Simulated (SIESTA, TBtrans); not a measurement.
# Transport through 5 layers of LiF(001) between Fe(100) leads (relaxed at zero bias, lead layers held)

Aim: how much does the transmission of 5 layers of LiF(001) between Fe(100) leads (relaxed at zero bias, lead layers held) hang on the level of theory, and what does each level cost? The current runs along the third cell vector; the first and last atoms are layers of the leads.

Program: SIESTA 5.4.2 and TBtrans 5.4.2. Level of theory: PBE, numerical atomic orbitals (DZP), PseudoDojo norm-conserving files converted to PSML; other levels are named step by step, in the first sound run; inputs show where later runs differ. Results are calculated unless marked as measured.

## 1. Set-up

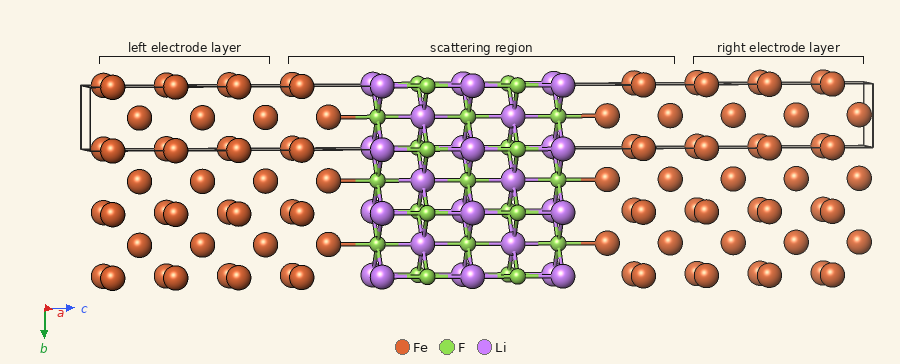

Start, viewed from the side, with the c axis across the page; iron orange, fluorine green, lithium purple. 1×3×1 cells are drawn. Some periodic images of atoms are drawn too.

The cell holds 27 atoms: 17 Fe, 5 F and 5 Li. Cell: a = 2.830 Å, b = 2.830 Å, c = 35.160 Å, α = 90.0°, β = 90.0°, γ = 90.0°. Regions: left electrode layer, 6 atoms (6 Fe); scattering region, 15 atoms (5 Fe, 5 F and 5 Li); right electrode layer, 6 atoms (6 Fe). The structure's axis is c.

## 2. Relaxation with the leads held

The cell was put together by a script, and a conductance hangs on how the channel binds, so the channel relaxes first, in a cell of fixed length. The input lists the atoms that are held; the electrode layers are among them, since they must match the electrode run.

RELAX.fdf

```
SystemLabel RELAX
NumberOfAtoms 27
NumberOfSpecies 3
%block ChemicalSpeciesLabel
  1 26 Fe
  2 9 F
  3 3 Li
%endblock ChemicalSpeciesLabel
LatticeConstant 1.0 Ang
%block LatticeVectors
  2.830000 0.000000 0.000000
  0.000000 2.830000 0.000000
  0.000000 0.000000 35.160000
%endblock LatticeVectors
AtomicCoordinatesFormat Ang
%block AtomicCoordinatesAndAtomicSpecies
  0.000000 0.000000 0.707500 1
  1.415000 1.415000 2.122500 1
  0.000000 0.000000 3.537500 1
  1.415000 1.415000 4.952500 1
  0.000000 0.000000 6.367500 1
  1.415000 1.415000 7.782500 1
  0.000000 0.000000 9.197500 1
  1.415000 1.415000 10.612500 1
  1.415000 1.415000 12.812500 2
  0.000000 0.000000 12.812500 3
  0.000000 0.000000 14.842500 2
  1.415000 1.415000 14.842500 3
  1.415000 1.415000 16.872500 2
  0.000000 0.000000 16.872500 3
  0.000000 0.000000 18.902500 2
  1.415000 1.415000 18.902500 3
  1.415000 1.415000 20.932500 2
  0.000000 0.000000 20.932500 3
  1.415000 1.415000 23.132500 1
  0.000000 0.000000 24.547500 1
  1.415000 1.415000 25.962500 1
  0.000000 0.000000 27.377500 1
  1.415000 1.415000 28.792500 1
  0.000000 0.000000 30.207500 1
  1.415000 1.415000 31.622500 1
  0.000000 0.000000 33.037500 1
  1.415000 1.415000 34.452500 1
%endblock AtomicCoordinatesAndAtomicSpecies
%block DM.InitSpin
  1 2.50
  2 2.50
  3 2.50
  4 2.50
  5 2.50
  6 2.50
  7 2.50
  8 2.50
  19 2.50
  20 2.50
  21 2.50
  22 2.50
  23 2.50
  24 2.50
  25 2.50
  26 2.50
  27 2.50
%endblock DM.InitSpin
XC.Functional GGA
XC.Authors PBE
PAO.BasisSize DZP
PAO.EnergyShift 0.01 Ry
PAO.SplitNorm 0.15
Mesh.Cutoff 200 Ry
ElectronicTemperature 1200 K
Spin polarized
MaxSCFIterations 100
SCF.MustConverge false
SCF.DM.Tolerance 0.001
SCF.H.Tolerance 0.01 eV
SCF.Mixer.Method Pulay
SCF.Mixer.Weight 0.1
SCF.Mixer.History 8
WriteMullikenPop 1
PAO.Polarization.NonPerturbative true
%block kgrid.MonkhorstPack
  4 0 0 0.0
  0 4 0 0.0
  0 0 1 0.0
%endblock kgrid.MonkhorstPack
Diag.ParallelOverK true
MD.TypeOfRun Broyden
MD.Steps 14
MD.MaxForceTol 0.1 eV/Ang
MD.MaxDispl 0.15 Ang
Geometry.Must.Converge false
WriteForces true
WriteMDXmol true
%block Geometry.Constraints
  atom [1 -- 6]
  atom [22 -- 27]
%endblock Geometry.Constraints
```

Launch:

```sh
> OMP_NUM_THREADS=1 mpirun -n 4 siesta RELAX.fdf > relax.out
```

Output:

```text
[set-up: chosen lines alone; mixer, timer, moment and ruler lines and repeats of a warning are left out throughout]
                           *  WELCOME TO SIESTA  *
reinit: Reading from file RELAX.fdf
reinit: System Label: RELAX
Semicore shell(s) with  8 electrons included in the valence for Fe
Semicore shell(s) with  2 electrons included in the valence for Li
%block PAO.Basis                 # Define Basis set
# WARNING: This information might be incomplete!
Fe                    5                    # Species label, number of l-shells
 n=3   0   1                         # n, l, Nzeta
   2.379
   1.000
 n=4   0   2                         # n, l, Nzeta
   6.575      4.796
   1.000      1.000
 n=3   1   1                         # n, l, Nzeta
   2.635
   1.000
 n=4   1   1                         # n, l, Nzeta
   6.575
   1.000
 n=3   2   2                         # n, l, Nzeta
   4.098      2.575
   1.000      1.000
F                     3                    # Species label, number of l-shells
 n=2   0   2                         # n, l, Nzeta
   3.215      2.050
   1.000      1.000
 n=2   1   2                         # n, l, Nzeta
   3.929      2.489
   1.000      1.000
 n=3   2   1                         # n, l, Nzeta
   3.929
   1.000
Li                    3                    # Species label, number of l-shells
 n=1   0   1                         # n, l, Nzeta
   2.447
   1.000
 n=2   0   2                         # n, l, Nzeta
   8.986      6.783
   1.000      1.000
 n=2   1   1                         # n, l, Nzeta
   8.986
   1.000
%endblock PAO.Basis
siesta: System type = bulk
initatomlists: Number of atoms, orbitals, and projectors:     27   418   411
redata: Spin configuration                          = collinear
redata: Mesh Cutoff                                 =   200.0000 Ry
redata: Max. number of SCF Iter                     =      100
Total number of electrons:   322.000000
siesta: k-grid: Number of k-points = 11
  [ 1 -- 6 ]
  [ 22 -- 27 ]
                        Begin Broyden opt. move =      0
Attempting to read DM from file... Failed...
InitMesh: MESH = 30 x 30 x 300 = 270000
InitMesh: Mesh cutoff (required, used) =   200.000   201.209 Ry
[...]
iscf     Eharris(eV)        E_KS(eV)     FreeEng(eV)     dDmax    Ef(eV) dHmax(eV)
   scf:    1   -61647.239100   -62113.139064   -62113.952715  0.512726 -2.325435108.597733
   scf:    2   112793.909874    -5541.679854    -5542.421763  1.098214 -4.780724**********
   scf:    3   -18946.109790   -57383.010241   -57383.993823  1.080385 -3.301190717.794753
   scf:    4   -62164.924721   -62013.923684   -62014.705016  0.658301 -3.337603111.482103
   scf:    5   -62134.500196   -62253.845612   -62254.527404  0.354039 -3.429108 51.692788
   scf:    6   -61967.124168   -62174.390899   -62175.091221  0.125274 -3.511980113.701229
   scf:    7   -62209.341229   -62279.093421   -62279.826018  0.324071 -4.088074 32.838687
   scf:    8   -62259.378362   -62290.425659   -62291.139470  0.278576 -4.423878 26.694219
   scf:    9   -62302.665276   -62307.631904   -62308.332724  0.146126 -4.528844  7.659191
   scf:   10   -62299.873337   -62307.302166   -62308.010174  0.059014 -4.560100  7.995711
   scf:   11   -62304.655356   -62308.767762   -62309.449478  0.039508 -4.846630 11.620235
   scf:   12   -62294.573353   -62303.188303   -62303.891185  0.052441 -4.800545 21.746434
[... 141 or more further cycles, with the geometry moves between them ...]
   scf:   13   -62311.083327   -62311.032721   -62311.683609  0.003402 -5.226860  1.597964
   scf:   14   -62311.005967   -62311.059707   -62311.715105  0.009878 -5.207026  0.769145
   scf:   15   -62311.068101   -62311.069281   -62311.723086  0.003683 -5.211229  0.169184
   scf:   16   -62311.067639   -62311.069201   -62311.723299  0.001251 -5.209470  0.155060
   scf:   17   -62311.068551   -62311.069516   -62311.723283  0.000590 -5.207971  0.092340
   scf:   18   -62311.068923   -62311.069673   -62311.723659  0.000578 -5.204645  0.090403
   scf:   19   -62311.070014   -62311.069979   -62311.723911  0.000407 -5.202124  0.023446
   scf:   20   -62311.070035   -62311.070033   -62311.723894  0.000182 -5.202751  0.048909
   scf:   21   -62311.069912   -62311.069988   -62311.723917  0.000149 -5.202192  0.015305
   scf:   22   -62311.069974   -62311.069983   -62311.723919  0.000025 -5.202204  0.013825
   scf:   23   -62311.070024   -62311.070006   -62311.723919  0.000048 -5.202344  0.010045
   scf:   24   -62311.069965   -62311.069986   -62311.723921  0.000052 -5.202225  0.007323
SCF Convergence by DM+H criterion
max |DM_out - DM_in|         :     0.0000518260
max |H_out - H_in|      (eV) :     0.0073225367
SCF cycle converged after 24 iterations
[...]
siesta: E_KS(eV) =           -62311.0700
[...]
Max    0.088789    constrained
[...]
outcoor: Relaxed atomic coordinates (Ang):
[...]
siesta: Final energy (eV):
siesta:  Band Struct. =  -11261.013118
siesta:       Kinetic =   29619.302142
siesta:       Hartree =   99764.967185
siesta:         Edftu =       0.000000
siesta:       Eso     =       0.000000
siesta:    Ext. field =       0.000000
siesta:         Exch. =   -8725.012602
siesta:         Corr. =    -500.202116
siesta:     Bulk bias =       0.000000
siesta:   Exch.-corr. =   -9225.214718
siesta:  Ion-electron = -230992.263634
siesta:       Ion-ion =   48522.139039
siesta:       Ekinion =       0.000000
siesta: D3 dispersion =       0.000000
siesta:         Total =  -62311.069986
siesta:         Fermi =      -5.202225
siesta: Atomic forces (eV/Ang):
siesta:      1   -0.000000    0.000000   -0.019480
siesta:      2    0.000000    0.000000    0.049544
siesta:      3   -0.000000   -0.000000   -0.006205
siesta:      4   -0.000000    0.000000    0.030713
siesta:      5   -0.000000    0.000000   -0.205887
siesta:      6    0.000000    0.000000   -0.189412
siesta:      7   -0.000000    0.000000    0.018099
siesta:      8   -0.000000    0.000000   -0.059166
siesta:      9   -0.000000   -0.000000   -0.024233
siesta:     10    0.000000    0.000000    0.006648
siesta:     11   -0.000000   -0.000000    0.015788
siesta:     12   -0.000000   -0.000000    0.057188
siesta:     13   -0.000000    0.000000   -0.001262
siesta:     14    0.000000    0.000000   -0.000138
siesta:     15   -0.000000    0.000000   -0.018310
siesta:     16    0.000000   -0.000000   -0.056137
siesta:     17   -0.000000   -0.000000    0.015194
siesta:     18    0.000000    0.000000   -0.007030
siesta:     19    0.000000    0.000000    0.088789
siesta:     20   -0.000000    0.000000    0.000396
siesta:     21   -0.000000    0.000000    0.041631
siesta:     22   -0.000000   -0.000000    0.248723
siesta:     23    0.000000    0.000000    0.007788
siesta:     24    0.000000   -0.000000    0.015307
siesta:     25   -0.000000    0.000000   -0.040807
siesta:     26   -0.000000    0.000000    0.021753
siesta:     27    0.000000   -0.000000   -0.012083
siesta: ----------------------------------------
siesta:    Tot   -0.000000    0.000000   -0.022593
[...]
WARNING: BASIS_ENTHALPY and BASIS_HARRIS_ENTHALPY files are deprecated. They will be removed in future releases.
[...]
Mulliken Atomic Populations:
Atom #   charge [q] valence [e]      Sz [e]  Species
     1    -0.000841   16.000841    2.202295  Fe
     2     0.000781   15.999219    2.202393  Fe
     3    -0.001798   16.001798    2.190412  Fe
     4     0.001190   15.998810    2.189321  Fe
     5    -0.008430   16.008430    2.175007  Fe
     6     0.028093   15.971907    2.367037  Fe
     7    -0.182713   16.182713    2.293076  Fe
     8     0.335269   15.664731    2.990202  Fe
     9    -0.342561    7.342561    0.022717  F
    10     0.154682    2.845318   -0.046415  Li
    11    -0.399668    7.399668    0.000401  F
    12     0.421394    2.578606    0.005345  Li
    13    -0.402411    7.402411    0.000009  F
    14     0.391028    2.608972    0.002092  Li
    15    -0.399713    7.399713    0.000403  F
    16     0.421243    2.578757    0.005398  Li
    17    -0.342742    7.342742    0.022822  F
    18     0.155121    2.844879   -0.045952  Li
    19     0.334529   15.665471    2.990875  Fe
    20    -0.180602   16.180602    2.300734  Fe
    21     0.028333   15.971667    2.365366  Fe
    22    -0.011653   16.011653    2.161442  Fe
    23     0.002406   15.997594    2.190060  Fe
    24    -0.001968   16.001968    2.190908  Fe
    25     0.000838   15.999162    2.204123  Fe
    26    -0.000618   16.000618    2.202726  Fe
    27     0.000813   15.999187    2.195848  Fe
-------------------------------------------
 Total    -0.000000               39.378647
[...]
Job completed
Job completed
```

It took 7.4 min on 4 MPI ranks of Arm Neoverse V2, shared host; peak memory 1.2 GiB.

Step by step:

| step | energy less that of the first step (eV) |
| --- | --- |
| 1 | 0.0000 |
| 2 | -0.0384 |
| 3 | -0.0664 |

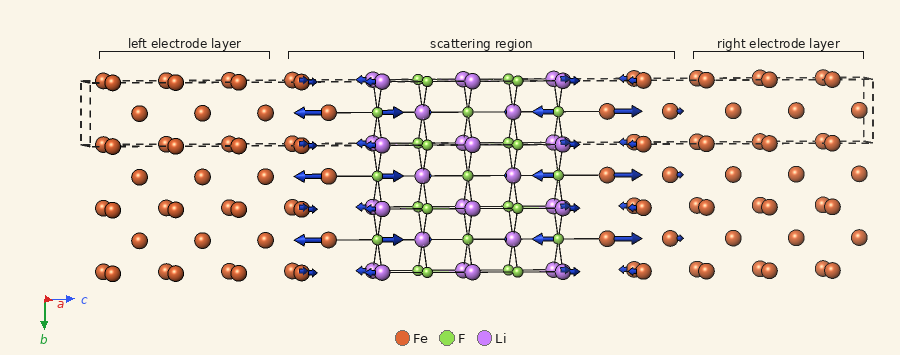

Displacements in the relaxation, exaggerated; the longest in the cell stands for 0.05 Å. 1×3×1 cells are drawn. Some periodic images of atoms are drawn too.

The atoms that moved most (Å):

| atom | dx | dy | dz | length |
| --- | --- | --- | --- | --- |
| Fe19 | 0.000 | 0.000 | 0.047 | 0.047 |
| Fe8 | 0.000 | 0.000 | -0.047 | 0.047 |
| F17 | 0.000 | 0.000 | -0.037 | 0.037 |
| F9 | 0.000 | 0.000 | 0.037 | 0.037 |
| Li10 | 0.000 | 0.000 | -0.018 | 0.018 |
| Li18 | 0.000 | 0.000 | 0.018 | 0.018 |
| Fe7 | 0.000 | 0.000 | 0.015 | 0.015 |
| Fe20 | 0.000 | 0.000 | -0.015 | 0.015 |

The relaxed structure:

```xyz
27
Lattice="2.8300 0.0000 0.0000 0.0000 2.8300 0.0000 0.0000 0.0000 35.1600" Properties=species:S:1:pos:R:3 pbc="T T T"
Fe    0.0000    0.0000    0.7075
Fe    1.4150    1.4150    2.1225
Fe    0.0000    0.0000    3.5375
Fe    1.4150    1.4150    4.9525
Fe    0.0000    0.0000    6.3675
Fe    1.4150    1.4150    7.7825
Fe    0.0000    0.0000    9.2130
Fe    1.4150    1.4150   10.5659
F     1.4150    1.4150   12.8492
Li    0.0000    0.0000   12.7946
F     0.0000    0.0000   14.8439
Li    1.4150    1.4150   14.8468
F     1.4150    1.4150   16.8725
Li    0.0000    0.0000   16.8723
F     0.0000    0.0000   18.9011
Li    1.4150    1.4150   18.8981
F     1.4150    1.4150   20.8956
Li    0.0000    0.0000   20.9503
Fe    1.4150    1.4150   23.1798
Fe    0.0000    0.0000   24.5324
Fe    1.4150    1.4150   25.9740
Fe    0.0000    0.0000   27.3775
Fe    1.4150    1.4150   28.7925
Fe    0.0000    0.0000   30.2075
Fe    1.4150    1.4150   31.6225
Fe    0.0000    0.0000   33.0375
Fe    1.4150    1.4150   34.4525
```

Numbers from this step:

```
free energy                            : -62311.7239 eV
Fermi energy                           : -5.202 eV
orbitals                               : 418
largest force component on a free atom : 0.08879 eV/Å
geometry steps                         : 4
```

Mulliken moment by element, in μB:

| element | atoms | mean | spread (r.m.s.) | least | largest |
| --- | --- | --- | --- | --- | --- |
| Fe | 17 | 2.32 | 0.25 | 2.16 | 2.99 |
| F | 5 | 0.01 | 0.01 | 0.00 | 0.02 |
| Li | 5 | -0.02 | 0.02 | -0.05 | 0.01 |

The atoms farthest from the mean of their element:

| atom | x, y, z (Å) | Mulliken moment (μB) |
| --- | --- | --- |
| Fe19 | 1.41, 1.42, 23.18 | 2.99 |
| Fe8 | 1.42, 1.42, 10.57 | 2.99 |
| Fe22 | 0.00, 0.00, 27.38 | 2.16 |
| Fe5 | 0.00, 0.00, 6.37 | 2.17 |
| Fe4 | 1.42, 1.42, 4.95 | 2.19 |
| Fe23 | 1.42, 1.42, 28.79 | 2.19 |
| Fe24 | 0.00, 0.00, 30.21 | 2.19 |
| Fe3 | 0.00, 0.00, 3.54 | 2.19 |

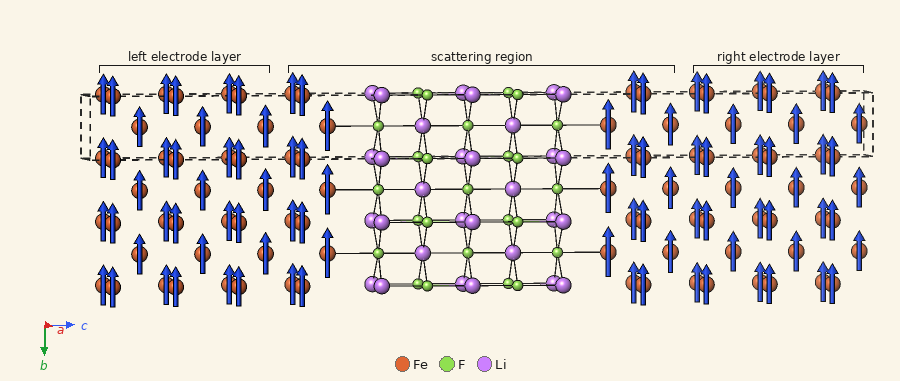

Mulliken moment as arrows, the longest 2.99 μB. Up and down stand for the sign. Arrows give size and sign along the axis of quantisation, drawn up and down the page. 1×3×1 cells are drawn. Some periodic images of atoms are drawn too.

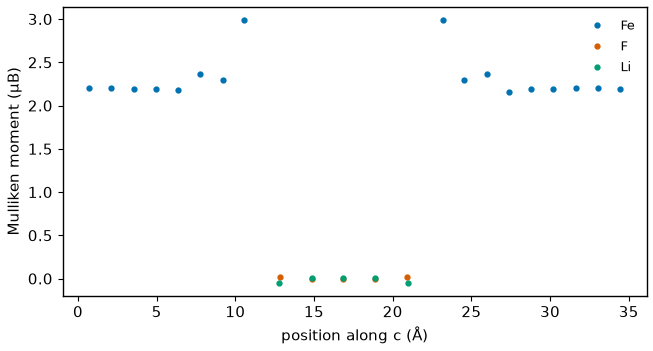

Mulliken moment along the cell.

The path lists 3 of the run's 4 geometries; the energy of the last one is missing from the table. From the first geometry to the last the energy changes by -0.0714 eV.

(Continued in part 2 of 5.)

[Logs are printed without paths, hosts, clocks, repeated set-up lines and the standing remarks that a program may print on its own settings, such as how far it seeks lower states.]

[Hosts, paths, dates, database ids (printed as entryN), source tags and the programs' standing remarks are cut or masked in the printed files.]

[The hand estimate by Mott's formula is printed only where it lies within 25 % of the full integral.]
